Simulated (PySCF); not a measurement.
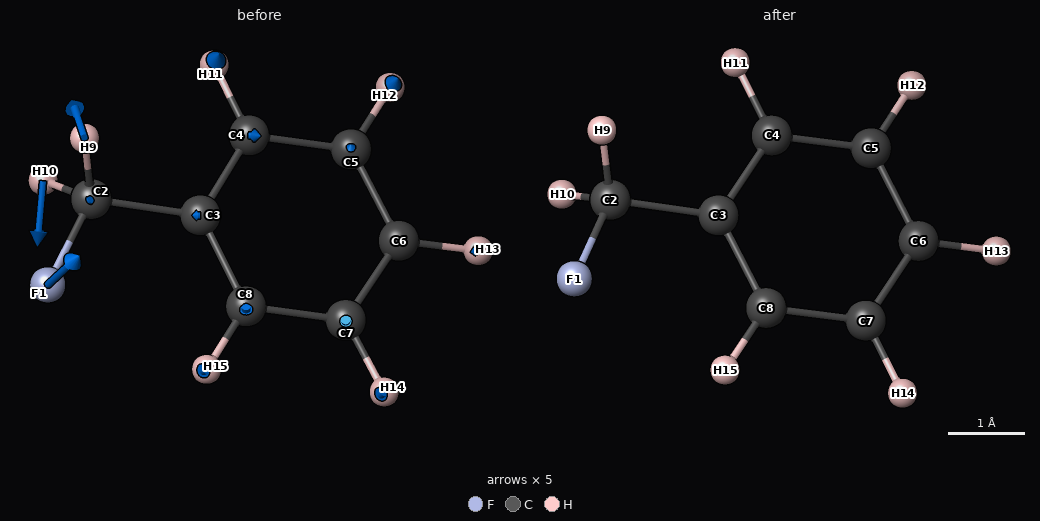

The structure of C$_{7}$H$_{7}$F before (left) and after (right) a relaxation, at one scale. The blue arrows give the displacements, magnified 5 times.

Style: ball-and-stick. Shown at a tilt.

The start comes from GFN2-xTB. Its atoms were then displaced at random by about 0.01 Å.

Level of theory: PySCF, PBE0-D3(BJ)/def2-TZVP geometry optimisation, gas phase. 

What changed between the two?

F1 moves most after the best rigid fit: 0.20 Å. Largest moves by element: F 0.20 Å, H 0.19 Å, C 0.04 Å. Among the contacts that change: C4–C5 1.419 → 1.385 Å, C4–H11 1.056 → 1.086 Å, C3–C8 1.362 → 1.388 Å, C3–C4 1.368 → 1.391 Å. Among the angles between lasting bonds that change: C3–C4–H11 123.3° → 119.8°, C4–C3–C8 122.7° → 119.3°, C3–C4–C5 117.9° → 120.5°. The energy falls by 2.95 kcal/mol in 6 geometry steps.

Run time: the PBE0-D3(BJ)/def2-TZVP geometry optimisation behind this (15 atoms in its input) took 6.2 min on 2 threads of Intel Xeon at 2.5 GHz, with a peak memory of 1.8 GiB. The host was shared with other jobs.
